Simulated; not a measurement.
## BNH₄ClF: molecular dynamics (part 2 of 3)

BNH₄ClF; RKS PBE-D4/def2-SVP. It belongs to a series of runs on one base structure; here: dynamics from the highest image of the converged band.

Geometry of the input (Å):
```
B  0.0612  -0.1743  0.2602
N  0.0938  -0.2240  1.8138
H  -0.8018  -0.0455  2.2794
H  0.8825  0.2295  2.2837
Cl 1.5534  0.5300  -0.4935
F  -1.1430  0.1572  -0.2721
H  0.1902  -1.5942  0.0614
H  0.2028  -1.3926  1.0675
```

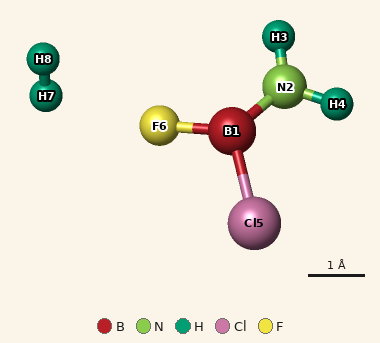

*The geometry at step 140 of the log (ball-and-stick view, seen at a tilt; atoms are numbered from 1 in the order of the input).*

**What the program printed, continued**
```
md step    87: t =    43.50 fs  T =  1512.1 K  F+E_penalty+E_count = -17455.43806057 eV  E_kin = 1.172688 eV  conserved = -17454.26537246 eV  (28 SCF iters, 3 dispersion substeps)
md step    88: t =    44.00 fs  T =  1529.8 K  F+E_penalty+E_count = -17455.45283293 eV  E_kin = 1.186459 eV  conserved = -17454.26637381 eV  (28 SCF iters, 3 dispersion substeps)
md step    89: t =    44.50 fs  T =  1558.4 K  F+E_penalty+E_count = -17455.47593530 eV  E_kin = 1.208647 eV  conserved = -17454.26728879 eV  (27 SCF iters, 3 dispersion substeps)
md step    90: t =    45.00 fs  T =  1580.2 K  F+E_penalty+E_count = -17455.49294843 eV  E_kin = 1.225509 eV  conserved = -17454.26743942 eV  (27 SCF iters, 3 dispersion substeps)
md step    91: t =    45.50 fs  T =  1590.3 K  F+E_penalty+E_count = -17455.50037959 eV  E_kin = 1.233354 eV  conserved = -17454.26702528 eV  (27 SCF iters, 3 dispersion substeps)
md step    92: t =    46.00 fs  T =  1595.2 K  F+E_penalty+E_count = -17455.50369765 eV  E_kin = 1.237176 eV  conserved = -17454.26652165 eV  (27 SCF iters, 3 dispersion substeps)
md step    93: t =    46.50 fs  T =  1604.3 K  F+E_penalty+E_count = -17455.51041822 eV  E_kin = 1.244203 eV  conserved = -17454.26621535 eV  (28 SCF iters, 3 dispersion substeps)
md step    94: t =    47.00 fs  T =  1623.7 K  F+E_penalty+E_count = -17455.52539771 eV  E_kin = 1.259254 eV  conserved = -17454.26614369 eV  (29 SCF iters, 3 dispersion substeps)
md step    95: t =    47.50 fs  T =  1655.2 K  F+E_penalty+E_count = -17455.54997991 eV  E_kin = 1.283731 eV  conserved = -17454.26624854 eV  (29 SCF iters, 3 dispersion substeps)
md step    96: t =    48.00 fs  T =  1697.1 K  F+E_penalty+E_count = -17455.58275721 eV  E_kin = 1.316238 eV  conserved = -17454.26651957 eV  (27 SCF iters, 3 dispersion substeps)
md step    97: t =    48.50 fs  T =  1744.1 K  F+E_penalty+E_count = -17455.61963361 eV  E_kin = 1.352644 eV  conserved = -17454.26698936 eV  (27 SCF iters, 3 dispersion substeps)
md step    98: t =    49.00 fs  T =  1787.0 K  F+E_penalty+E_count = -17455.65350864 eV  E_kin = 1.385959 eV  conserved = -17454.26754958 eV  (27 SCF iters, 3 dispersion substeps)
md step    99: t =    49.50 fs  T =  1816.3 K  F+E_penalty+E_count = -17455.67643012 eV  E_kin = 1.408628 eV  conserved = -17454.26780215 eV  (27 SCF iters, 3 dispersion substeps)
md step   100: t =    50.00 fs  T =  1828.9 K  F+E_penalty+E_count = -17455.68574224 eV  E_kin = 1.418442 eV  conserved = -17454.26729988 eV  (27 SCF iters, 3 dispersion substeps)
md step   101: t =    50.50 fs  T =  1835.7 K  F+E_penalty+E_count = -17455.68995711 eV  E_kin = 1.423701 eV  conserved = -17454.26625648 eV  (27 SCF iters, 3 dispersion substeps)
md step   102: t =    51.00 fs  T =  1855.3 K  F+E_penalty+E_count = -17455.70462789 eV  E_kin = 1.438868 eV  conserved = -17454.26575989 eV  (27 SCF iters, 3 dispersion substeps)
md step   103: t =    51.50 fs  T =  1895.6 K  F+E_penalty+E_count = -17455.73664428 eV  E_kin = 1.470115 eV  conserved = -17454.26652934 eV  (27 SCF iters, 3 dispersion substeps)
md step   104: t =    52.00 fs  T =  1942.6 K  F+E_penalty+E_count = -17455.77442626 eV  E_kin = 1.506591 eV  conserved = -17454.26783534 eV  (28 SCF iters, 3 dispersion substeps)
md step   105: t =    52.50 fs  T =  1972.3 K  F+E_penalty+E_count = -17455.79814002 eV  E_kin = 1.529659 eV  conserved = -17454.26848144 eV  (27 SCF iters, 3 dispersion substeps)
md step   106: t =    53.00 fs  T =  1971.4 K  F+E_penalty+E_count = -17455.79705307 eV  E_kin = 1.528928 eV  conserved = -17454.26812463 eV  (27 SCF iters, 3 dispersion substeps)
md step   107: t =    53.50 fs  T =  1944.8 K  F+E_penalty+E_count = -17455.77551017 eV  E_kin = 1.508303 eV  conserved = -17454.26720708 eV  (27 SCF iters, 3 dispersion substeps)
md step   108: t =    54.00 fs  T =  1909.2 K  F+E_penalty+E_count = -17455.74703360 eV  E_kin = 1.480734 eV  conserved = -17454.26629993 eV  (27 SCF iters, 3 dispersion substeps)
md step   109: t =    54.50 fs  T =  1882.3 K  F+E_penalty+E_count = -17455.72555993 eV  E_kin = 1.459801 eV  conserved = -17454.26575857 eV  (27 SCF iters, 3 dispersion substeps)
md step   110: t =    55.00 fs  T =  1874.6 K  F+E_penalty+E_count = -17455.71956254 eV  E_kin = 1.453855 eV  conserved = -17454.26570714 eV  (27 SCF iters, 3 dispersion substeps)
md step   111: t =    55.50 fs  T =  1887.4 K  F+E_penalty+E_count = -17455.72991757 eV  E_kin = 1.463789 eV  conserved = -17454.26612874 eV  (27 SCF iters, 3 dispersion substeps)
md step   112: t =    56.00 fs  T =  1912.5 K  F+E_penalty+E_count = -17455.75015077 eV  E_kin = 1.483247 eV  conserved = -17454.26690357 eV  (27 SCF iters, 3 dispersion substeps)
md step   113: t =    56.50 fs  T =  1934.9 K  F+E_penalty+E_count = -17455.76837232 eV  E_kin = 1.500599 eV  conserved = -17454.26777359 eV  (27 SCF iters, 3 dispersion substeps)
md step   114: t =    57.00 fs  T =  1938.3 K  F+E_penalty+E_count = -17455.77153653 eV  E_kin = 1.503232 eV  conserved = -17454.26830445 eV  (28 SCF iters, 3 dispersion substeps)
md step   115: t =    57.50 fs  T =  1914.0 K  F+E_penalty+E_count = -17455.75242780 eV  E_kin = 1.484425 eV  conserved = -17454.26800266 eV  (27 SCF iters, 3 dispersion substeps)
md step   116: t =    58.00 fs  T =  1869.7 K  F+E_penalty+E_count = -17455.71686769 eV  E_kin = 1.450102 eV  conserved = -17454.26676611 eV  (27 SCF iters, 3 dispersion substeps)
md step   117: t =    58.50 fs  T =  1829.4 K  F+E_penalty+E_count = -17455.68423743 eV  E_kin = 1.418828 eV  conserved = -17454.26540934 eV  (26 SCF iters, 3 dispersion substeps)
md step   118: t =    59.00 fs  T =  1817.4 K  F+E_penalty+E_count = -17455.67474993 eV  E_kin = 1.409537 eV  conserved = -17454.26521289 eV  (27 SCF iters, 3 dispersion substeps)
md step   119: t =    59.50 fs  T =  1837.1 K  F+E_penalty+E_count = -17455.69117268 eV  E_kin = 1.424778 eV  conserved = -17454.26639459 eV  (27 SCF iters, 3 dispersion substeps)
md step   120: t =    60.00 fs  T =  1867.1 K  F+E_penalty+E_count = -17455.71584519 eV  E_kin = 1.448053 eV  conserved = -17454.26779197 eV  (27 SCF iters, 3 dispersion substeps)
md step   121: t =    60.50 fs  T =  1880.9 K  F+E_penalty+E_count = -17455.72708477 eV  E_kin = 1.458735 eV  conserved = -17454.26834973 eV  (27 SCF iters, 3 dispersion substeps)
md step   122: t =    61.00 fs  T =  1865.9 K  F+E_penalty+E_count = -17455.71509372 eV  E_kin = 1.447098 eV  conserved = -17454.26799570 eV  (27 SCF iters, 3 dispersion substeps)
md step   123: t =    61.50 fs  T =  1827.0 K  F+E_penalty+E_count = -17455.68417049 eV  E_kin = 1.416967 eV  conserved = -17454.26720311 eV  (27 SCF iters, 3 dispersion substeps)
md step   124: t =    62.00 fs  T =  1779.0 K  F+E_penalty+E_count = -17455.64610263 eV  E_kin = 1.379686 eV  conserved = -17454.26641644 eV  (27 SCF iters, 3 dispersion substeps)
md step   125: t =    62.50 fs  T =  1737.1 K  F+E_penalty+E_count = -17455.61309412 eV  E_kin = 1.347207 eV  conserved = -17454.26588760 eV  (27 SCF iters, 3 dispersion substeps)
md step   126: t =    63.00 fs  T =  1712.0 K  F+E_penalty+E_count = -17455.59346449 eV  E_kin = 1.327728 eV  conserved = -17454.26573641 eV  (29 SCF iters, 3 dispersion substeps)
md step   127: t =    63.50 fs  T =  1706.6 K  F+E_penalty+E_count = -17455.58960318 eV  E_kin = 1.323583 eV  conserved = -17454.26602038 eV  (28 SCF iters, 3 dispersion substeps)
md step   128: t =    64.00 fs  T =  1715.4 K  F+E_penalty+E_count = -17455.59707005 eV  E_kin = 1.330363 eV  conserved = -17454.26670722 eV  (27 SCF iters, 3 dispersion substeps)
md step   129: t =    64.50 fs  T =  1724.8 K  F+E_penalty+E_count = -17455.60525580 eV  E_kin = 1.337685 eV  conserved = -17454.26757086 eV  (28 SCF iters, 3 dispersion substeps)
md step   130: t =    65.00 fs  T =  1719.0 K  F+E_penalty+E_count = -17455.60127342 eV  E_kin = 1.333150 eV  conserved = -17454.26812362 eV  (27 SCF iters, 3 dispersion substeps)
md step   131: t =    65.50 fs  T =  1688.9 K  F+E_penalty+E_count = -17455.57765018 eV  E_kin = 1.309836 eV  conserved = -17454.26781412 eV  (28 SCF iters, 3 dispersion substeps)
md step   132: t =    66.00 fs  T =  1642.1 K  F+E_penalty+E_count = -17455.54014660 eV  E_kin = 1.273517 eV  conserved = -17454.26663002 eV  (27 SCF iters, 3 dispersion substeps)
md step   133: t =    66.50 fs  T =  1600.6 K  F+E_penalty+E_count = -17455.50690630 eV  E_kin = 1.241362 eV  conserved = -17454.26554456 eV  (27 SCF iters, 3 dispersion substeps)
md step   134: t =    67.00 fs  T =  1583.7 K  F+E_penalty+E_count = -17455.49389564 eV  E_kin = 1.228247 eV  conserved = -17454.26564895 eV  (27 SCF iters, 3 dispersion substeps)
md step   135: t =    67.50 fs  T =  1589.6 K  F+E_penalty+E_count = -17455.49958846 eV  E_kin = 1.232865 eV  conserved = -17454.26672372 eV  (27 SCF iters, 3 dispersion substeps)
md step   136: t =    68.00 fs  T =  1599.3 K  F+E_penalty+E_count = -17455.50792666 eV  E_kin = 1.240324 eV  conserved = -17454.26760224 eV  (27 SCF iters, 3 dispersion substeps)
md step   137: t =    68.50 fs  T =  1595.3 K  F+E_penalty+E_count = -17455.50489039 eV  E_kin = 1.237255 eV  conserved = -17454.26763557 eV  (26 SCF iters, 3 dispersion substeps)
md step   138: t =    69.00 fs  T =  1575.3 K  F+E_penalty+E_count = -17455.48873918 eV  E_kin = 1.221703 eV  conserved = -17454.26703645 eV  (27 SCF iters, 3 dispersion substeps)
md step   139: t =    69.50 fs  T =  1549.1 K  F+E_penalty+E_count = -17455.46775841 eV  E_kin = 1.201447 eV  conserved = -17454.26631115 eV  (27 SCF iters, 3 dispersion substeps)
md step   140: t =    70.00 fs  T =  1530.5 K  F+E_penalty+E_count = -17455.45281528 eV  E_kin = 1.186992 eV  conserved = -17454.26582361 eV  (27 SCF iters, 3 dispersion substeps)
md step   141: t =    70.50 fs  T =  1528.9 K  F+E_penalty+E_count = -17455.45148929 eV  E_kin = 1.185785 eV  conserved = -17454.26570401 eV  (27 SCF iters, 3 dispersion substeps)
md step   142: t =    71.00 fs  T =  1547.1 K  F+E_penalty+E_count = -17455.46577464 eV  E_kin = 1.199840 eV  conserved = -17454.26593497 eV  (27 SCF iters, 3 dispersion substeps)
md step   143: t =    71.50 fs  T =  1580.5 K  F+E_penalty+E_count = -17455.49221709 eV  E_kin = 1.225769 eV  conserved = -17454.26644785 eV  (27 SCF iters, 3 dispersion substeps)
md step   144: t =    72.00 fs  T =  1619.3 K  F+E_penalty+E_count = -17455.52297156 eV  E_kin = 1.255847 eV  conserved = -17454.26712423 eV  (27 SCF iters, 3 dispersion substeps)
md step   145: t =    72.50 fs  T =  1650.6 K  F+E_penalty+E_count = -17455.54786999 eV  E_kin = 1.280169 eV  conserved = -17454.26770076 eV  (27 SCF iters, 3 dispersion substeps)
md step   146: t =    73.00 fs  T =  1664.8 K  F+E_penalty+E_count = -17455.55886500 eV  E_kin = 1.291124 eV  conserved = -17454.26774117 eV  (27 SCF iters, 3 dispersion substeps)
md step   147: t =    73.50 fs  T =  1662.9 K  F+E_penalty+E_count = -17455.55664014 eV  E_kin = 1.289707 eV  conserved = -17454.26693351 eV  (27 SCF iters, 3 dispersion substeps)
md step   148: t =    74.00 fs  T =  1661.7 K  F+E_penalty+E_count = -17455.55443259 eV  E_kin = 1.288724 eV  conserved = -17454.26570852 eV  (27 SCF iters, 3 dispersion substeps)
md step   149: t =    74.50 fs  T =  1683.2 K  F+E_penalty+E_count = -17455.57070032 eV  E_kin = 1.305435 eV  conserved = -17454.26526560 eV  (27 SCF iters, 3 dispersion substeps)
md step   150: t =    75.00 fs  T =  1734.9 K  F+E_penalty+E_count = -17455.61177101 eV  E_kin = 1.345538 eV  conserved = -17454.26623254 eV  (27 SCF iters, 3 dispersion substeps)
md step   151: t =    75.50 fs  T =  1799.3 K  F+E_penalty+E_count = -17455.66322613 eV  E_kin = 1.395494 eV  conserved = -17454.26773167 eV  (27 SCF iters, 3 dispersion substeps)
md step   152: t =    76.00 fs  T =  1848.6 K  F+E_penalty+E_count = -17455.70222796 eV  E_kin = 1.433713 eV  conserved = -17454.26851450 eV  (27 SCF iters, 3 dispersion substeps)
md step   153: t =    76.50 fs  T =  1866.4 K  F+E_penalty+E_count = -17455.71577496 eV  E_kin = 1.447526 eV  conserved = -17454.26824907 eV  (27 SCF iters, 3 dispersion substeps)
md step   154: t =    77.00 fs  T =  1855.7 K  F+E_penalty+E_count = -17455.70661877 eV  E_kin = 1.439236 eV  conserved = -17454.26738270 eV  (27 SCF iters, 3 dispersion substeps)
md step   155: t =    77.50 fs  T =  1832.1 K  F+E_penalty+E_count = -17455.68733541 eV  E_kin = 1.420866 eV  conserved = -17454.26646908 eV  (27 SCF iters, 3 dispersion substeps)
md step   156: t =    78.00 fs  T =  1812.9 K  F+E_penalty+E_count = -17455.67184260 eV  E_kin = 1.405996 eV  conserved = -17454.26584699 eV  (27 SCF iters, 3 dispersion substeps)
md step   157: t =    78.50 fs  T =  1810.4 K  F+E_penalty+E_count = -17455.66975866 eV  E_kin = 1.404100 eV  conserved = -17454.26565823 eV  (26 SCF iters, 3 dispersion substeps)
md step   158: t =    79.00 fs  T =  1828.3 K  F+E_penalty+E_count = -17455.68394197 eV  E_kin = 1.417993 eV  conserved = -17454.26594912 eV  (27 SCF iters, 3 dispersion substeps)
md step   159: t =    79.50 fs  T =  1860.7 K  F+E_penalty+E_count = -17455.70977822 eV  E_kin = 1.443107 eV  conserved = -17454.26667116 eV  (27 SCF iters, 3 dispersion substeps)
md step   160: t =    80.00 fs  T =  1893.5 K  F+E_penalty+E_count = -17455.73610493 eV  E_kin = 1.468516 eV  conserved = -17454.26758920 eV  (27 SCF iters, 3 dispersion substeps)
md step   161: t =    80.50 fs  T =  1909.5 K  F+E_penalty+E_count = -17455.74917500 eV  E_kin = 1.480952 eV  conserved = -17454.26822297 eV  (27 SCF iters, 3 dispersion substeps)
md step   162: t =    81.00 fs  T =  1898.4 K  F+E_penalty+E_count = -17455.74028706 eV  E_kin = 1.472285 eV  conserved = -17454.26800187 eV  (27 SCF iters, 3 dispersion substeps)
md step   163: t =    81.50 fs  T =  1866.2 K  F+E_penalty+E_count = -17455.71410436 eV  E_kin = 1.447323 eV  conserved = -17454.26678099 eV  (27 SCF iters, 3 dispersion substeps)
md step   164: t =    82.00 fs  T =  1836.6 K  F+E_penalty+E_count = -17455.68980195 eV  E_kin = 1.424401 eV  conserved = -17454.26540119 eV  (27 SCF iters, 3 dispersion substeps)
md step   165: t =    82.50 fs  T =  1834.6 K  F+E_penalty+E_count = -17455.68803576 eV  E_kin = 1.422866 eV  conserved = -17454.26516960 eV  (27 SCF iters, 3 dispersion substeps)
md step   166: t =    83.00 fs  T =  1864.5 K  F+E_penalty+E_count = -17455.71232223 eV  E_kin = 1.446034 eV  conserved = -17454.26628852 eV  (27 SCF iters, 3 dispersion substeps)
md step   167: t =    83.50 fs  T =  1906.4 K  F+E_penalty+E_count = -17455.74616430 eV  E_kin = 1.478546 eV  conserved = -17454.26761804 eV  (27 SCF iters, 3 dispersion substeps)
md step   168: t =    84.00 fs  T =  1935.3 K  F+E_penalty+E_count = -17455.76907550 eV  E_kin = 1.500910 eV  conserved = -17454.26816505 eV  (27 SCF iters, 3 dispersion substeps)
md step   169: t =    84.50 fs  T =  1938.9 K  F+E_penalty+E_count = -17455.77159158 eV  E_kin = 1.503714 eV  conserved = -17454.26787798 eV  (27 SCF iters, 3 dispersion substeps)
md step   170: t =    85.00 fs  T =  1921.1 K  F+E_penalty+E_count = -17455.75712312 eV  E_kin = 1.489918 eV  conserved = -17454.26720541 eV  (27 SCF iters, 3 dispersion substeps)
md step   171: t =    85.50 fs  T =  1894.2 K  F+E_penalty+E_count = -17455.73565836 eV  E_kin = 1.469091 eV  conserved = -17454.26656745 eV  (27 SCF iters, 3 dispersion substeps)
md step   172: t =    86.00 fs  T =  1870.8 K  F+E_penalty+E_count = -17455.71709266 eV  E_kin = 1.450891 eV  conserved = -17454.26620169 eV  (27 SCF iters, 3 dispersion substeps)
md step   173: t =    86.50 fs  T =  1858.0 K  F+E_penalty+E_count = -17455.70721978 eV  E_kin = 1.441018 eV  conserved = -17454.26620212 eV  (27 SCF iters, 3 dispersion substeps)
md step   174: t =    87.00 fs  T =  1856.2 K  F+E_penalty+E_count = -17455.70615285 eV  E_kin = 1.439588 eV  conserved = -17454.26656466 eV  (27 SCF iters, 3 dispersion substeps)
md step   175: t =    87.50 fs  T =  1858.3 K  F+E_penalty+E_count = -17455.70837100 eV  E_kin = 1.441185 eV  conserved = -17454.26718613 eV  (27 SCF iters, 3 dispersion substeps)
md step   176: t =    88.00 fs  T =  1852.3 K  F+E_penalty+E_count = -17455.70442574 eV  E_kin = 1.436602 eV  conserved = -17454.26782372 eV  (27 SCF iters, 3 dispersion substeps)
md step   177: t =    88.50 fs  T =  1827.0 K  F+E_penalty+E_count = -17455.68501018 eV  E_kin = 1.416937 eV  conserved = -17454.26807309 eV  (26 SCF iters, 3 dispersion substeps)
md step   178: t =    89.00 fs  T =  1779.1 K  F+E_penalty+E_count = -17455.64733291 eV  E_kin = 1.379799 eV  conserved = -17454.26753383 eV  (27 SCF iters, 3 dispersion substeps)
md step   179: t =    89.50 fs  T =  1720.4 K  F+E_penalty+E_count = -17455.60060815 eV  E_kin = 1.334271 eV  conserved = -17454.26633725 eV  (28 SCF iters, 3 dispersion substeps)
md step   180: t =    90.00 fs  T =  1673.1 K  F+E_penalty+E_count = -17455.56308530 eV  E_kin = 1.297605 eV  conserved = -17454.26548017 eV  (28 SCF iters, 3 dispersion substeps)
md step   181: t =    90.50 fs  T =  1652.2 K  F+E_penalty+E_count = -17455.54726278 eV  E_kin = 1.281382 eV  conserved = -17454.26588074 eV  (28 SCF iters, 3 dispersion substeps)
md step   182: t =    91.00 fs  T =  1650.5 K  F+E_penalty+E_count = -17455.54715356 eV  E_kin = 1.280062 eV  conserved = -17454.26709142 eV  (28 SCF iters, 3 dispersion substeps)
md step   183: t =    91.50 fs  T =  1646.1 K  F+E_penalty+E_count = -17455.54456386 eV  E_kin = 1.276673 eV  conserved = -17454.26789048 eV  (28 SCF iters, 3 dispersion substeps)
md step   184: t =    92.00 fs  T =  1623.2 K  F+E_penalty+E_count = -17455.52659607 eV  E_kin = 1.258861 eV  conserved = -17454.26773544 eV  (27 SCF iters, 3 dispersion substeps)
md step   185: t =    92.50 fs  T =  1582.7 K  F+E_penalty+E_count = -17455.49443137 eV  E_kin = 1.227478 eV  conserved = -17454.26695357 eV  (27 SCF iters, 3 dispersion substeps)
md step   186: t =    93.00 fs  T =  1538.5 K  F+E_penalty+E_count = -17455.45933188 eV  E_kin = 1.193235 eV  conserved = -17454.26609638 eV  (28 SCF iters, 3 dispersion substeps)
md step   187: t =    93.50 fs  T =  1507.1 K  F+E_penalty+E_count = -17455.43439482 eV  E_kin = 1.168874 eV  conserved = -17454.26552091 eV  (28 SCF iters, 3 dispersion substeps)
md step   188: t =    94.00 fs  T =  1499.9 K  F+E_penalty+E_count = -17455.42864623 eV  E_kin = 1.163288 eV  conserved = -17454.26535810 eV  (28 SCF iters, 3 dispersion substeps)
md step   189: t =    94.50 fs  T =  1520.3 K  F+E_penalty+E_count = -17455.44467484 eV  E_kin = 1.179054 eV  conserved = -17454.26562092 eV  (28 SCF iters, 3 dispersion substeps)
md step   190: t =    95.00 fs  T =  1562.8 K  F+E_penalty+E_count = -17455.47832330 eV  E_kin = 1.212052 eV  conserved = -17454.26627169 eV  (28 SCF iters, 3 dispersion substeps)
md step   191: t =    95.50 fs  T =  1614.6 K  F+E_penalty+E_count = -17455.51937036 eV  E_kin = 1.252201 eV  conserved = -17454.26716975 eV  (27 SCF iters, 3 dispersion substeps)
md step   192: t =    96.00 fs  T =  1658.3 K  F+E_penalty+E_count = -17455.55403592 eV  E_kin = 1.286081 eV  conserved = -17454.26795531 eV  (27 SCF iters, 3 dispersion substeps)
md step   193: t =    96.50 fs  T =  1679.9 K  F+E_penalty+E_count = -17455.57092381 eV  E_kin = 1.302861 eV  conserved = -17454.26806309 eV  (27 SCF iters, 3 dispersion substeps)
```

The PBE-D4/def2-SVP dynamics run behind this (8 atoms in its input) took 5.5 min of wall time on one thread of Arm Neoverse V2, with a peak memory of 0.1 GiB. Command: `dft run input.yaml --threads 1 --pin off --max-ram 2048MiB --backend cpu --events-out ev --progress --plain --runs-dir out`. The host was shared, and the program was a development build.
